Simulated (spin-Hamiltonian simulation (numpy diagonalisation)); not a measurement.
# Angular dependence of the EPR lines of Cr³⁺

Each point is a computed resonance of Cr³⁺ at 9.4 GHz for one direction of the field in the zx plane; larger points absorb more strongly. Spin S = 3/2; g = 1.9939, 1.9916 and 1.9900 along x, y and z; D = 2460 MHz. Nuclei are left out.

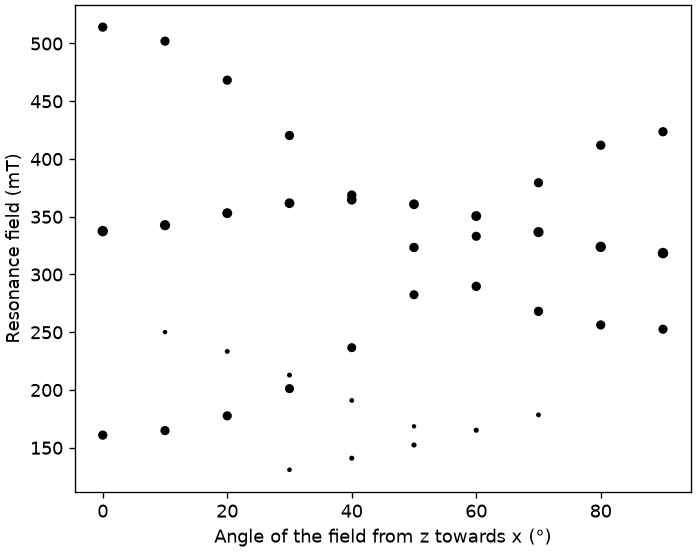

A spin of 3/2 has three allowed transitions in a strong field; where the zero-field splitting mixes the levels, further weak ones appear. With the field along z the lines run from 160.8 to 514.1 mT.
